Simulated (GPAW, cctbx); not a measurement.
# How far are the atoms of LiCu2AuF6 from free atoms?

Aim: compute the bonding part of the density of LiCu2AuF6, find which reflections carry it, and see how it biases an ordinary refinement.

The start was made by putting kin elements into a known structure type; the compound need not exist, or be stable, in this form. All numbers below are calculated.

### 1. Find the equilibrium geometry

The density hangs on the geometry, so cell and atoms are relaxed first, with the symmetry held. The cutoff is set higher than for the density because stress converges slowly with plane waves.

Settings: GPAW 26.7.0, PBE, 900 eV, 3×3×3 k-points, Fermi–Dirac width 0.05 eV, BFGS to 0.03 eV/Å.

```text
cell
1.0
     0.000000000    3.774500000    3.774500000
     3.774500000    0.000000000    3.774500000
     3.774500000    3.774500000    0.000000000
Au Cu F Li
1 2 6 1
Direct
0.000000000 0.000000000 0.000000000
0.250000000 0.250000000 0.250000000
0.750000000 0.750000000 0.750000000
0.753700000 0.753700000 0.246300000
0.753700000 0.246300000 0.753700000
0.246300000 0.753700000 0.246300000
0.246300000 0.753700000 0.753700000
0.246300000 0.246300000 0.753700000
0.753700000 0.246300000 0.246300000
0.500000000 0.500000000 0.500000000
```

```console
$ OMP_NUM_THREADS=1 mpirun -n 4 gpaw python run.py > gpaw.log
```

```text
BFGS:    0      -28.393337        6.520251
BFGS:    1      -31.303804        2.638795
BFGS:    2      -32.062668        1.268220
BFGS:    3      -32.176412        1.140111
...
BFGS:    8      -33.321726        0.281861
BFGS:    9      -33.333415        0.041611
BFGS:   10      -33.331401        0.005595
cell  5.7247 5.7247 5.7247  60.00 60.00 60.00
volume 132.662 A^3, largest force 0.000 eV/A, largest stress 0.07 GPa
```

The cell moved far, while the k-mesh and basis were chosen for the start, so the final shape may be somewhat biased.

After 10 steps the volume has changed by +23.3 % and the energy by -4.938 eV; the largest stress left is 0.07 GPa. It took 2.6 min on 4 cores of Intel(R) Xeon(R) Platinum 8488C (Sapphire Rapids) (shared host), peak memory 1.6 GiB.

Relaxed structure: Fm-3m (no. 225), a = 8.0960 Å, b = 8.0960 Å, c = 8.0960 Å, α = 90.00°, β = 90.00°, γ = 90.00°.

```
atom  mult.    x    y       z
 Au1      4    0    0       0
 Cu1      8  1/4  3/4     3/4
  F1     24    0    0  0.7372
 Li1      4  1/2    0       0
```

### 2. Density and charge transfer

X-rays see the whole electron density, so the PAW density is rebuilt with its core regions. Subtracting spherical free atoms from the same code cancels the cores and leaves the deformation density Δρ, the part due to bonding.

Settings: PBE, 550 eV, 4×4×4 k-points, Fermi–Dirac width 0.05 eV; primitive cell of 10 atoms.

```console
$ OMP_NUM_THREADS=1 mpirun -n 4 gpaw python run.py > gpaw.log
```

```text
|iter:   1|       0s |  -41.555320 | -0.41 |       |
|iter:   2|       0s |  -38.889916 | -1.42 | -1.00 |
|iter:   3|       1s |  -39.162837 | -0.64 | -1.07 |
...
|iter:  12|       7s |  -32.621550c| -6.00 | -3.72 |
|iter:  13|       8s |  -32.622266c| -6.89 | -3.80 |
|iter:  14|       8s |  -32.621984c| -7.76c| -4.25c|
```

```text
grid (64, 64, 64)  electrons 194.000  moved by bonding 2.097 e
deformation density beyond 0.5 A of the nuclei: max 0.283, min -0.535 e/A^3
atom        x       y       z   Voronoi charge  moment
Au1    0.0000  0.0000  0.0000      0.508       0.00
Cu2    0.2500  0.2500  0.2500      0.474       0.00
Cu3    0.7500  0.7500  0.7500      0.474       0.00
F 4    0.7373  0.7373  0.2627     -0.242       0.00
F 5    0.7373  0.2627  0.7373     -0.242       0.00
F 6    0.2627  0.7373  0.2627     -0.242       0.00
F 7    0.2627  0.7373  0.7373     -0.242       0.00
F 8    0.2627  0.2627  0.7373     -0.242       0.00
F 9    0.7373  0.2627  0.2627     -0.242       0.00
Li10   0.5000  0.5000  0.5000     -0.002       0.00
mean inner potential of superposed free atoms 13.167 V
total magnetic moment 0.000 muB
```

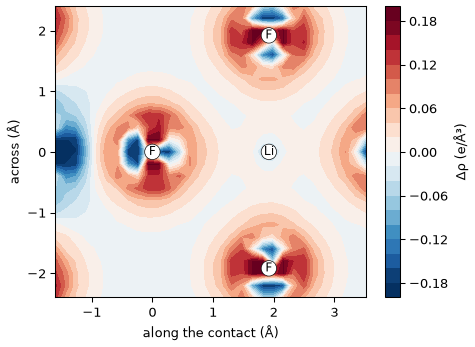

Deformation density in a plane through the shortest contact of the F atom at the origin; red gains electrons, blue loses them.

F gains most (-0.24 e) and Au loses most (+0.51 e); F is the most electronegative element, but the order of the others doesn't follow electronegativity. Such charges fall far short of formal ones, since overlapping free atoms already put density on their neighbours. Along the shortest contact from the F atom at the map's origin, F–Li at 1.92 Å, Δρ is +0.03 e/Å³ at the midpoint and highest, +0.08, 0.65 Å from F (points within 0.5 Å of a nucleus left out): little sits at the middle, as in a polar contact, whose build-up shifts to the more electronegative atom. At the midpoints of other shortest contacts it is -0.06 (Au–F, 2.13 Å), 0.00 (F–F, 2.72 Å) and -0.02 (Cu–F, 2.86 Å) e/Å³. Point values carry grid noise of about 0.01 e/Å³. The run needed 14 iterations, 19 s.

### 3. From the density to structure factors

The Fourier components of Δρ, added to those of the free atoms, give the static X-ray structure factors; the Mott–Bethe relation turns them into the Fourier components V of the potential that fast electrons feel.

```text
static structure factors of the conventional cell: F in electrons, V (Mott-Bethe) in volts
   h  k  l      d  |F| table  |F| free   |F| DFT   change   |V| free  |V| DFT  change %
   1  1  1  4.6742   274.336   274.158   271.889   -2.269     2.370    2.798     18.1
   0  2  0  4.0480   156.257   156.178   158.558    2.379     1.804    1.467    -18.7
   0  2  2  2.8624   424.695   423.884   420.822   -3.062     4.668    4.885      4.6
   1  3  1  2.4410   264.668   264.508   264.115   -0.393     2.322    2.342      0.9
   2  2  2  2.3371    66.113    63.985    68.177    4.193     2.512    2.314     -7.9
   0  4  0  2.0240   574.019   571.563   574.416    2.854     7.104    7.003     -1.4
   1  3  3  1.8573   258.134   257.827   258.242    0.416     2.225    2.213     -0.6
   0  4  2  1.8103   126.901   127.623   127.836    0.213     1.065    1.059     -0.6
   2  4  2  1.6526   360.064   358.880   359.493    0.612     3.003    2.988     -0.5
   3  3  3  1.5581   252.877   252.530   253.134    0.604     2.157    2.145     -0.6
   1  5  1  1.5581   204.860   204.708   204.372   -0.336     1.252    1.259      0.6
   0  4  4  1.4312   475.552   474.287   475.287    1.000     5.208    5.191     -0.3
   1  5  3  1.3685   206.194   206.043   206.118    0.075     1.314    1.313     -0.1
   2  4  4  1.3493   113.622   113.884   113.920    0.036     0.750    0.750     -0.1
```

The largest X-ray change is +4.19 e on 222, 6.6 % of |F|. For electrons V goes as (Z − F)/g², so a change of F counts against Z − F, which is small at low angle and wherever the atoms' terms cancel: |V| of 020 moves by -18.7 % (1.80 to 1.47 V) against +1.5 % in |F|. The tabulated Hartree–Fock atoms differ from the free DFT atoms by up to 2.46 e, so the choice of reference atom matters too.

### 4. The functional ladder

The same geometry is run with other functionals, to see whether the bonding signal is larger than the spread between approximations. Free atoms are LDA for LDA and PBE otherwise; meta-GGAs and hybrids keep PBE cores. Any other changed setting is in the row's label.

```
   run  ΔF 222 (e)  ΔF 022 (e)  ΔF 040 (e)  q(F) (e)  moved (e)  time
   PBE      +4.193      -3.062      +2.854    -0.242      2.097  19 s
   LDA      +3.640      -3.058      +2.298    -0.236      1.970  21 s
r2SCAN      +4.742      -3.068      +3.576    -0.256      2.322  33 s
```

At the base's settings ΔF(222) spans +3.640 to +4.742 e, a spread of 26 % of the PBE value; over the three listed reflections the spread is at most 45 %, so the sign holds and the size hangs on the functional. Times are from shared hosts.

### 5. Refining ordinary atoms against data with bonding

Routine crystallography fits spherical atoms. To see the bias, intensities are simulated from tabulated atoms plus the DFT change ΔF, so that bonding alone can misfit (8656 reflections of the full sphere, merged to the counts below, to 0.4 Å, 0.5 % proportional noise plus counting noise, assumed isotropic U as listed, Δρ smeared by the mean U) and refined with cctbx over different ranges.

| range | data | R1 | GooF | U Au1 (true 0.0027) | U Cu1 (true 0.004) | U F1 (true 0.0057) | U Li1 (true 0.007) | largest shift (Å) | Δρ max, min (e/Å³) |
| --- | --- | --- | --- | --- | --- | --- | --- | --- | --- |
| all data | 267 | 0.0025 | 1.50 | 0.0027 | 0.0040 | 0.0056 | 0.0067 | 0.0002 | 0.32, -0.46 |
| low resolution, d > 0.84 | 40 | 0.0032 | 2.80 | 0.0027 | 0.0040 | 0.0057 | 0.0057 | 0.0015 | 0.13, -0.18 |
| high order, d < 0.75 | 212 | 0.0022 | 1.12 | 0.0027 | 0.0040 | 0.0056 | 0.0068 | 0.0002 | 0.27, -0.34 |
| occupancies free, d > 0.7 | 64 | 0.0025 | 2.03 | 0.0027 | 0.0041 | 0.0066 | 0.0062 | 0.0009 | 0.09, -0.28 |

With all data GooF is 1.50, so the misfit of spherical atoms stands above the noise; the top residual peak lies 0.03 Å from F and 1.89 Å from Li, on the atom. No U is off by more than 3 s.u. at low resolution. With Au1 held at 1 and the scale free, the other occupancies refine to Cu1 1.002(0.002), F1 1.022(0.004) and Li1 1.000(0.035), on sites that are all full: they absorb part of the misfit, and only ratios to the fixed site mean anything.

### 6. Answer

Bonding moves 2.10 e in the primitive cell of LiCu2AuF6 and changes the structure factors of the conventional cell in the table above by at most 4.19 e (222, 6.6 %). The shortest bond, F–Li, has Δρ = +0.03 e/Å³ at its midpoint, low for a shared bond; with the charge transfer this is a polar contact. At the base's settings ΔF(222) spans +3.640 to +4.742 e, a spread of 26 % of the PBE value; over the three listed reflections the spread is at most 45 %, so the sign holds and the size hangs on the functional. With all data GooF is 1.50, so the misfit of spherical atoms stands above the noise. Limits: static density, frozen cores, no spin–orbit coupling; no Hubbard U on Cu.

[Outputs are excerpts: Python notices, other lines and further rows are left out; steps that failed or that the build refused (PBEsol, TPSS) are not shown.]

[Logs are printed without paths, hosts, clocks, repeated set-up lines and the standing remarks that a program may print on its own settings, such as how far it seeks lower states.]
